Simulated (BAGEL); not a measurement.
**C4H5N (3-butenenitrile), run twice**

Aim: the vertical excitations of C4H5N (3-butenenitrile) at CIS/6-31G* (density fitting with svp-jkfit, spherical functions).

The results are computed with BAGEL 1.2.2.

### Step 1. The structure to begin with

The species is C4H5N (10 atoms), typed as a singlet with charge 0. As SMILES, `C=CCC#N`. The coordinates come from a PBE0-D4/def2-TZVP relaxation.

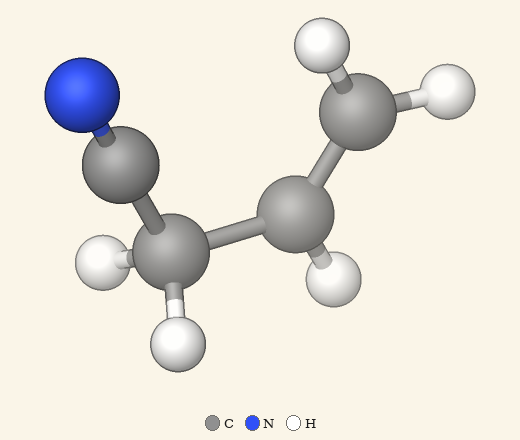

The structure, seen from a chosen angle (carbon grey, nitrogen blue, hydrogen white).

### Step 2. The input as first written

Contents of cis.json:

```json
{ "bagel" : [

{
  "title" : "molecule",
  "basis" : "6-31gs.json",
  "df_basis" : "svp-jkfit",
  "angstrom" : false,
  "geometry" : [
    { "atom" : "C", "xyz" : [ -2.13501258, -1.30069849, -1.37269706 ] },
    { "atom" : "C", "xyz" : [ -0.62644421, -1.39216124,  0.61737352 ] },
    { "atom" : "C", "xyz" : [  1.35965795,  0.52666667,  1.27462027 ] },
    { "atom" : "C", "xyz" : [  1.53370172,  2.60253082, -0.51419448 ] },
    { "atom" : "N", "xyz" : [  1.65143166,  4.23090782, -1.94585099 ] },
    { "atom" : "H", "xyz" : [ -2.03882552,  0.23300323, -2.73046528 ] },
    { "atom" : "H", "xyz" : [ -3.52055977, -2.76939364, -1.70604475 ] },
    { "atom" : "H", "xyz" : [ -0.76155963, -2.95024043,  1.94736277 ] },
    { "atom" : "H", "xyz" : [  0.99097238,  1.31713911,  3.15319701 ] },
    { "atom" : "H", "xyz" : [  3.21631386, -0.38323646,  1.39612966 ] }
  ]
},
{
  "title" : "hf",
  "maxiter" : 4
},
{
  "title" : "cis",
  "nstate" : 3
}

]}
```

The basis set 6-31G* is read from a file made from the Basis Set Exchange's data (not shown).

Command:

```sh
$ BAGEL_NUM_THREADS=1 BAGEL cis.json > cis.out
```

Output:

```text
* using 1 threads per process

  ===============================================================
  ===============================================================

  *** Geometry ***

  { "atom" : "C", "xyz" : [     -2.135013,     -1.300698,     -1.372697 ] },
  { "atom" : "C", "xyz" : [     -0.626444,     -1.392161,      0.617374 ] },
  { "atom" : "C", "xyz" : [      1.359658,      0.526667,      1.274620 ] },
  { "atom" : "C", "xyz" : [      1.533702,      2.602531,     -0.514194 ] },
  { "atom" : "N", "xyz" : [      1.651432,      4.230908,     -1.945851 ] },
  { "atom" : "H", "xyz" : [     -2.038826,      0.233003,     -2.730465 ] },
  { "atom" : "H", "xyz" : [     -3.520560,     -2.769394,     -1.706045 ] },
  { "atom" : "H", "xyz" : [     -0.761560,     -2.950240,      1.947363 ] },
  { "atom" : "H", "xyz" : [      0.990972,      1.317139,      3.153197 ] },
  { "atom" : "H", "xyz" : [      3.216314,     -0.383236,      1.396130 ] },

  Number of auxiliary basis functions:      467

  Since a DF basis is specified, we compute 2- and 3-index integrals:
    o Being stored without compression. Storage requirement is 0.024 GB

  Number of basis functions:       80
  Number of electrons      :       36

    * METHOD: MOLECULE                             0.22

  *** RHF ***

  === Nuclear Repulsion ===
   143.4111917044

      * DIIS with orbital gradients will be used.

  === RHF iteration (6-31gs.json) ===
      0       -208.57878472          0.02073851           0.04
      1       -208.69278880          0.01672361           0.04
      2       -208.79593960          0.00269478           0.04
      3       -208.79977480          0.00080885           0.04
    * Max iteration reached in SCF.

    * Permanent dipole moment:
           (    0.137203,     1.211117,    -1.000050) a.u.

    * METHOD: HF                                   0.26

  === CIS iteration ===

        0     0     0.36090627     0.00638953      0.02
        0     1     0.37202372     0.00194955      0.00
        0     2     0.40549465     0.00141976      0.00

        1     0     0.31669924     0.00126483      0.02
        1     1     0.35803680     0.00130774      0.00
[... 59 lines of this table left out ...]
       16 *   1     0.29570189     0.00000009      0.00
       16     2     0.29624250     0.00000088      0.00

    * CIS converged

    * Permanent dipole moment: Transition 0 -> 0
           (   -0.010701,     0.008049,     0.008366) a.u.

    * Permanent dipole moment: Transition 0 -> 1
           (   -0.064924,    -0.046509,    -0.038003) a.u.

    * Permanent dipole moment: Transition 0 -> 2
           (   -0.039601,     0.029916,     0.030381) a.u.

    * METHOD: CIS                                  0.49

  ===============================================================
```

It took 1.4 s on 1 thread of Intel Xeon 6975P-C (Granite Rapids), shared host; peak memory 0.14 GiB.

### Step 3. Reading the log

The iterations ended before the threshold was met.

The cause is that the iteration cap is too low for convergence. To mend it: SCF iteration cap at its default in place of 4.

### Step 4. Second attempt

Contents of input.json:

```json
{ "bagel": [

{
  "title": "molecule",
  "basis": "6-31gs.json",
  "df_basis": "svp-jkfit",
  "geometry": [
    { "atom": "C", "xyz": [ -2.13501258, -1.30069849, -1.37269706 ] },
    { "atom": "C", "xyz": [ -0.62644421, -1.39216124,  0.61737352 ] },
    { "atom": "C", "xyz": [  1.35965795,  0.52666667,  1.27462027 ] },
    { "atom": "C", "xyz": [  1.53370172,  2.60253082, -0.51419448 ] },
    { "atom": "N", "xyz": [  1.65143166,  4.23090782, -1.94585099 ] },
    { "atom": "H", "xyz": [ -2.03882552,  0.23300323, -2.73046528 ] },
    { "atom": "H", "xyz": [ -3.52055977, -2.76939364, -1.70604475 ] },
    { "atom": "H", "xyz": [ -0.76155963, -2.95024043,  1.94736277 ] },
    { "atom": "H", "xyz": [  0.99097238,  1.31713911,  3.15319701 ] },
    { "atom": "H", "xyz": [  3.21631386, -0.38323646,  1.39612966 ] }
  ]
},
{ "title": "hf" },
{ "title": "cis", "nstate": 3 }

]}
```

The basis set 6-31G* is read from a file made from the Basis Set Exchange's data (not shown).

Command:

```sh
$ BAGEL_NUM_THREADS=1 BAGEL input.json > input.out
```

Output:

```text
* using 1 threads per process

  ===============================================================
  ===============================================================

  *** Geometry ***

  { "atom" : "C", "xyz" : [     -2.135013,     -1.300698,     -1.372697 ] },
  { "atom" : "C", "xyz" : [     -0.626444,     -1.392161,      0.617374 ] },
  { "atom" : "C", "xyz" : [      1.359658,      0.526667,      1.274620 ] },
[... 6 lines of this table left out ...]
  { "atom" : "H", "xyz" : [      3.216314,     -0.383236,      1.396130 ] },

  Number of auxiliary basis functions:      467

  Since a DF basis is specified, we compute 2- and 3-index integrals:
    o Being stored without compression. Storage requirement is 0.024 GB

  Number of basis functions:       80
  Number of electrons      :       36

    * METHOD: MOLECULE                             0.19

  *** RHF ***

  === Nuclear Repulsion ===
   143.4111917044

      * DIIS with orbital gradients will be used.

  === RHF iteration (6-31gs.json) ===
      0       -208.57878472          0.02073851           0.04
      1       -208.69278880          0.01672361           0.04
      2       -208.79593960          0.00269478           0.04
[... 12 lines of this table left out ...]
     15       -208.80013227          0.00000001           0.04
    * SCF iteration converged.

    * Permanent dipole moment:
           (    0.144790,     1.201896,    -0.981578) a.u.

    * METHOD: HF                                   0.75

  === CIS iteration ===

        0     0     0.36153411     0.00639714      0.02
        0     1     0.37403688     0.00195237      0.00
        0     2     0.40726670     0.00143250      0.00
[... 63 lines of this table left out ...]
       16     2     0.29607315     0.00000076      0.00

    * CIS converged

    * Permanent dipole moment: Transition 0 -> 0
           (    0.010941,    -0.008230,    -0.008550) a.u.

    * Permanent dipole moment: Transition 0 -> 1
           (   -0.063576,    -0.045642,    -0.037129) a.u.

    * Permanent dipole moment: Transition 0 -> 2
           (    0.039199,    -0.029644,    -0.030112) a.u.

    * METHOD: CIS                                  0.46

  ===============================================================
```

Wall time 1.7 s (1 thread of Intel Xeon 6975P-C (Granite Rapids), shared host); peak memory 0.14 GiB.

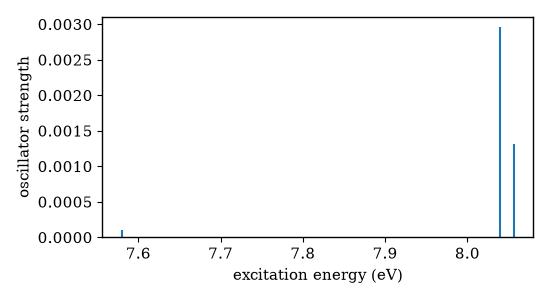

Vertical excitations as sticks.

The roots found:

```csv
excited state,energy (eV),strength
1,7.580,0.0001
2,8.040,0.0030
3,8.057,0.0013
```

### Step 5. Summary of results

Level: CIS/6-31G* (density fitting with svp-jkfit, spherical functions).

```
                         quantity          value
ground-state or mean-field energy  -208.80013 Eh
         lowest excitation energy        7.58 eV
```
